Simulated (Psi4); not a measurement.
# CH₃AlCl₂: single-point calculation

System: CH₃AlCl₂, SMILES [CH3][Al]([Cl])[Cl].
Method: B3LYP/def2-TZVPP, RKS, dispersion D4 (Psi4 1.11).

The geometry was optimised with PBE0/def2-TZVP.

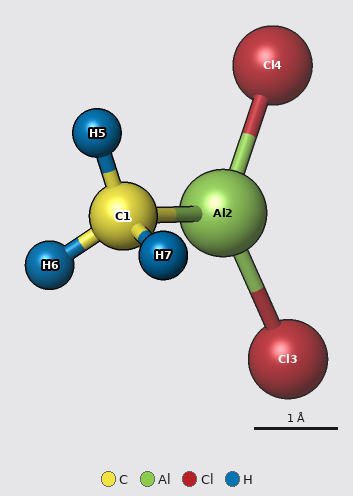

The structure (ball-and-stick view, seen at a tilt; atoms are numbered from 1 in the order of the input). Sticks mark near contacts.

### The input (job.py)
```python
import psi4

psi4.set_memory(3300000000)
psi4.set_num_threads(2)
psi4.set_output_file('output.dat', False)

with open('ch3alcl2.xyz') as f:
    atoms = ''.join(f.readlines()[2:])
mol = psi4.geometry('0 1\n' + atoms + 'symmetry c1')

psi4.set_options({
    'basis': 'def2-TZVPP',
    'reference': 'rks',
    'scf_type': 'df',
    'dft_radial_points': 99,
    'dft_spherical_points': 590,
})

result = psi4.energy("b3lyp-d4")
print(f'total energy {result:.8f} hartree = {result * 27.211386:.5f} eV')
for k, v in sorted(psi4.core.scalar_variables().items()):
    print(f'{k:45s} {v:18.10f}')
```

### File ch3alcl2.xyz
```
7
CH3AlCl2
C     -0.199710     0.922570    -0.143800
Al     0.153540    -0.953380     0.129730
Cl     1.764630    -1.595490     1.295860
Cl    -1.032560    -2.455250    -0.710150
H     -1.077820     1.083360    -0.771410
H     -0.359530     1.424540     0.814590
H      0.659650     1.406050    -0.617090
```

Hardware: 2 threads of AMD EPYC (Zen 3), 176 GiB of memory available, shared host.

Run as:
```bash
python job.py
```

### Log
```
Psi4 1.11 release

   => Loading Basis Set <=

    Name: DEF2-TZVPP
    Role: ORBITAL
    Keyword: BASIS

   => B3LYP-D4(BJ,EEQ)ATM: Empirical Dispersion <=

        a1 =       0.408680
        a2 =       4.538071
       alp =      16.000000
        s6 =       1.000000
        s8 =       2.029294
        s9 =       1.000000
        ga =       3.000000
        gc =       2.000000
        wf =       6.000000

         ---------------------------------------------------------
                                   SCF
                              RKS Reference
                        2 Threads,   3147 MiB Core
         ---------------------------------------------------------

  ==> Geometry <==

    Molecular point group: c1
    Full point group: C1

    Geometry (in Angstrom), charge = 0, multiplicity = 1:

       Center              X                  Y                   Z               Mass
    ------------   -----------------  -----------------  -----------------  -----------------
         C           -0.436992854309     2.283605126765    -0.337451905448    12.000000000000
         AL          -0.083742854309     0.407655126765    -0.063921905448    26.981538530000
         CL           1.527347145691    -0.234454873235     1.102208094552    34.968852682000
         CL          -1.269842854309    -1.094214873235    -0.903801905448    34.968852682000
         H           -1.315102854309     2.444395126765    -0.965061905448     1.007825032230
         H           -0.596812854309     2.785575126765     0.620938094552     1.007825032230
         H            0.422367145691     2.767085126765    -0.810741905448     1.007825032230

  Running in c1 symmetry.

  Rotational constants: A =      0.13175  B =      0.07551  C =      0.04843 [cm^-1]
  Rotational constants: A =   3949.76584  B =   2263.69149  C =   1451.85031 [MHz]
  Nuclear repulsion =  238.579222393982292

  Charge       = 0
  Multiplicity = 1
  Electrons    = 56
  Nalpha       = 28
  Nbeta        = 28

  ==> Algorithm <==

  SCF Algorithm Type is DF.
  DIIS enabled.
  MOM disabled.
  Fractional occupation disabled.
  Guess Type is SAD.
  Energy threshold   = 1.00e-06
  Density threshold  = 1.00e-06
  Integral threshold = 1.00e-12

  ==> Primary Basis <==

  Basis Set: DEF2-TZVPP
    Blend: DEF2-TZVPP
    Number of shells: 71
    Number of basis functions: 199
    Number of Cartesian functions: 225
    Spherical Harmonics?: true
    Max angular momentum: 3

  ==> DFT Potential <==

   => LibXC <=

    Version 7.1.2

   => Composite Functional: B3LYP-D4BJEEQATM <=

    B3LYP-d4bjeeqatm Hyb-GGA Exchange-Correlation Functional

    Deriv               =              1
    GGA                 =           TRUE
    Meta                =          FALSE

    Exchange Hybrid     =           TRUE
    MP2 Hybrid          =          FALSE

   => Exchange Functionals <=

    0.0800   Slater exchange
    0.7200         Becke 88

   => Exact (HF) Exchange <=

    0.2000               HF

   => Correlation Functionals <=

    0.1900   Vosko, Wilk & Nusair (VWN5_RPA)
    0.8100   Lee, Yang & Parr

   => LibXC Density Thresholds  <==

    XC_HYB_GGA_XC_B3LYP:  1.00E-15

   => Molecular Quadrature <=

    Radial Scheme          =       TREUTLER
    Pruning Scheme         =           NONE
    Nuclear Scheme         =       TREUTLER

    Blocking Scheme        =         OCTREE
    BS radius alpha        =              1
    Pruning alpha          =              1
    Radial Points          =             99
    Spherical Points       =            590
    Total Points           =         386446
    Total Blocks           =           2822
    Max Points             =            256
    Max Functions          =            179
    Weights Tolerance      =       1.00E-15

   => Loading Basis Set <=

    Name: (DEF2-TZVPP AUX)
    Role: JKFIT
    Keyword: DF_BASIS_SCF

  ==> Integral Setup <==

  DFHelper Memory: AOs need 0.149 GiB; user supplied 0.871 GiB.
  SCF_SUBTYPE=INCORE selected. In-core MEM_DF algorithm will be used.
  Using in-core AOs.

  ==> MemDFJK: Density-Fitted J/K Matrices <==

    J tasked:                   Yes
    K tasked:                   Yes
    wK tasked:                   No
    Memory [MiB]:               892
    Algorithm:                 Core
    Schwarz Cutoff:           1E-12
    Mask sparsity (%):       8.7624
    Fitting Condition:        1E-10

   => Auxiliary Basis Set <=

  Basis Set: (DEF2-TZVPP AUX)
    Blend: DEF2-UNIVERSAL-JKFIT
    Number of shells: 157
    Number of basis functions: 513
    Number of Cartesian functions: 614
    Spherical Harmonics?: true
    Max angular momentum: 4

  Cached 100.0% of DFT collocation blocks in 1.434 [GiB].

  Minimum eigenvalue in the overlap matrix is 4.9675790819E-04.
  Reciprocal condition number of the overlap matrix is 6.7632953197E-05.
    Using symmetric orthogonalization.

  ==> Pre-Iterations <==

  SCF Guess: Superposition of Atomic Densities via on-the-fly atomic UHF (no occupation information).

   -------------------------
    Irrep   Nso     Nmo
   -------------------------
     A        199     199
   -------------------------
    Total     199     199
   -------------------------

  ==> Iterations <==

                           Total Energy        Delta E     RMS |[F,P]|

   @DF-RKS iter SAD: -1202.47116659633184   -1.20247e+03   0.00000e+00
   @DF-RKS iter   1: -1202.62778815167508   -1.56622e-01   4.76266e-03 ADIIS/DIIS
   @DF-RKS iter   2: -1202.40842921920921    2.19359e-01   5.01055e-03 ADIIS/DIIS
   @DF-RKS iter   3: -1203.00088784503532   -5.92459e-01   7.84448e-04 ADIIS/DIIS
   @DF-RKS iter   4: -1203.01241265985300   -1.15248e-02   2.68619e-04 ADIIS/DIIS
   @DF-RKS iter   5: -1203.01346004337393   -1.04738e-03   5.85874e-05 DIIS
   @DF-RKS iter   6: -1203.01350542118530   -4.53778e-05   1.87674e-05 DIIS
   @DF-RKS iter   7: -1203.01351204151797   -6.62033e-06   3.46320e-06 DIIS
   @DF-RKS iter   8: -1203.01351222741073   -1.85893e-07   3.66906e-07 DIIS
  Energy and wave function converged.

  ==> Post-Iterations <==

   Electrons on quadrature grid:
      Ntotal   =   56.0000017189 ; deviation = 1.719e-06

    Orbital Energies [Eh]
    ---------------------

    Doubly Occupied:

       1A   -101.513127     2A   -101.512592     3A    -56.068986
       4A    -10.168057     5A     -9.447260     6A     -9.446745
       7A     -7.204913     8A     -7.204395     9A     -7.202333
      10A     -7.201798    11A     -7.201472    12A     -7.200977
      13A     -4.175466    14A     -2.732218    15A     -2.727437
      16A     -2.724413    17A     -0.822170    18A     -0.810644
      19A     -0.702741    20A     -0.441340    21A     -0.422199
      22A     -0.419068    23A     -0.379338    24A     -0.357351
      25A     -0.348343    26A     -0.333553    27A     -0.323326
      28A     -0.316998

    Virtual:

      29A     -0.039662    30A     -0.028847    31A      0.043173
      32A      0.055195    33A      0.088714    34A      0.090257
      35A      0.099036    36A      0.131902    37A      0.152229
      38A      0.153076    39A      0.164096    40A      0.172568
      41A      0.195244    42A      0.198103    43A      0.228408
      44A      0.233682    45A      0.249367    46A      0.253624
      47A      0.303843    48A      0.342522    49A      0.347956
      50A      0.373153    51A      0.381067    52A      0.395801
      53A      0.413867    54A      0.418164    55A      0.421129
      56A      0.442690    57A      0.448260    58A      0.461595
      59A      0.516845    60A      0.526996    61A      0.541644
      62A      0.546641    63A      0.550790    64A      0.559559
      65A      0.577186    66A      0.603695    67A      0.671144
      68A      0.701320    69A      0.704372    70A      0.710213
      71A      0.765820    72A      0.781095    73A      0.815897
      74A      0.840102    75A      0.841403    76A      0.892949
      77A      0.901344    78A      0.915206    79A      0.973645
      80A      0.981724    81A      0.995224    82A      1.002727
      83A      1.006913    84A      1.033549    85A      1.080425
      86A      1.127769    87A      1.170872    88A      1.196428
      89A      1.211097    90A      1.296336    91A      1.387350
      92A      1.423757    93A      1.434361    94A      1.444723
      95A      1.494588    96A      1.540555    97A      1.725310
      98A      1.750759    99A      1.754883   100A      1.766542
     101A      1.791894   102A      1.838513   103A      1.854420
     104A      1.855994   105A      1.866676   106A      1.894178
     107A      1.917546   108A      1.939107   109A      1.973545
     110A      2.032641   111A      2.037960   112A      2.079735
     113A      2.080077   114A      2.085326   115A      2.088236
     116A      2.103951   117A      2.123788   118A      2.168809
     119A      2.206256   120A      2.214336   121A      2.226996
     122A      2.239390   123A      2.241890   124A      2.249523
     125A      2.302061   126A      2.359528   127A      2.378248
     128A      2.426403   129A      2.465889   130A      2.523451
     131A      2.543838   132A      2.595005   133A      2.699977
     134A      2.744450   135A      2.792640   136A      2.812749
     137A      2.861912   138A      2.870674   139A      2.939586
     140A      2.959435   141A      3.073887   142A      3.097141
     143A      3.153849   144A      3.208867   145A      3.249633
     146A      3.264688   147A      3.309498   148A      3.372946
     149A      3.445604   150A      3.494952   151A      3.522849
     152A      3.532219   153A      3.620382   154A      3.797561
     155A      3.808706   156A      3.827817   157A      3.839512
     158A      3.911223   159A      3.957654   160A      4.019034
     161A      4.081421   162A      4.108420   163A      4.171056
     164A      4.236865   165A      4.514996   166A      4.530286
     167A      4.568106   168A      5.036253   169A      5.055300
     170A      5.067547   171A      5.101669   172A      5.149138
     173A      5.299320   174A      5.328852   175A      5.572929
     176A      5.584658   177A      8.037884   178A      8.050054
     179A      8.053456   180A      8.060249   181A      8.143200
     182A      8.157547   183A      8.157632   184A      8.167572
     185A      8.191956   186A      8.229353   187A      8.287920
     188A      9.150950   189A      9.449918   190A      9.538159
     191A     10.703794   192A     10.712380   193A     10.736633
     194A     10.795307   195A     11.059956   196A     11.135859
     197A     23.335993   198A     24.742730   199A     24.971389

    Final Occupation by Irrep:
              A
    DOCC [    28 ]
    NA   [    28 ]
    NB   [    28 ]

  @DF-RKS Final Energy: -1203.01351222741073

   => Energetics <=

    Nuclear Repulsion Energy =            238.5792223939822918
    One-Electron Energy =               -2137.3885277210383720
    Two-Electron Energy =                 761.7774500591345941
    DFT Exchange-Correlation Energy =     -65.9722467369239638
    Empirical Dispersion Energy =          -0.0094102225652851
    VV10 Nonlocal Energy =                  0.0000000000000000
    Total Energy =                      -1203.0135122274107289

Computation Completed

Properties will be evaluated at   0.000000,   0.000000,   0.000000 [a0]

Properties computed using the SCF density matrix

 Multipole Moments:

 ------------------------------------------------------------------------------------
     Multipole            Electronic (a.u.)      Nuclear  (a.u.)        Total (a.u.)
 ------------------------------------------------------------------------------------

 L = 1.  Multiply by 2.5417464519 to convert [e a0] to [Debye]
 Dipole X            :          1.4028939           -1.5544695           -0.1515756
 Dipole Y            :         -7.5689357            8.3352363            0.7663006
 Dipole Z            :          1.0885324           -1.2049965           -0.1164641
 Magnitude           :                                                    0.7897821

 ------------------------------------------------------------------------------------

	total time  =         12 seconds =       0.20 minutes
```

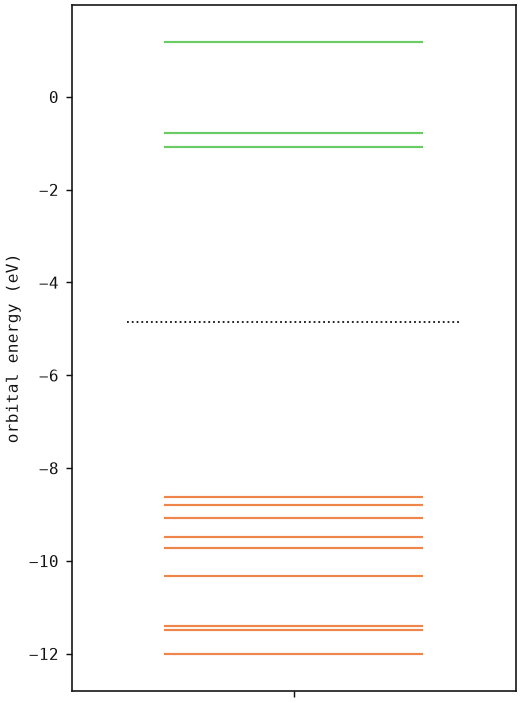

Orbital energies near the frontier; the dotted line parts filled from empty levels, and levels within 0.02 eV of each other stand side by side. Highest filled −8.63 eV, lowest empty −1.08 eV, 7.55 eV apart.

### Results in brief

| quantity | value |
| --- | --- |
| outcome | converged |
| total energy | −1203.013512 hartree |
| dispersion energy | −0.009410 hartree |
| basis functions | 199 |
| HOMO | −8.63 eV |
| LUMO | −1.08 eV |
| dipole moment | 2.01 D |
| wall time | 14 s (CPU time 41 s) |
| peak memory | 1.9 GiB |
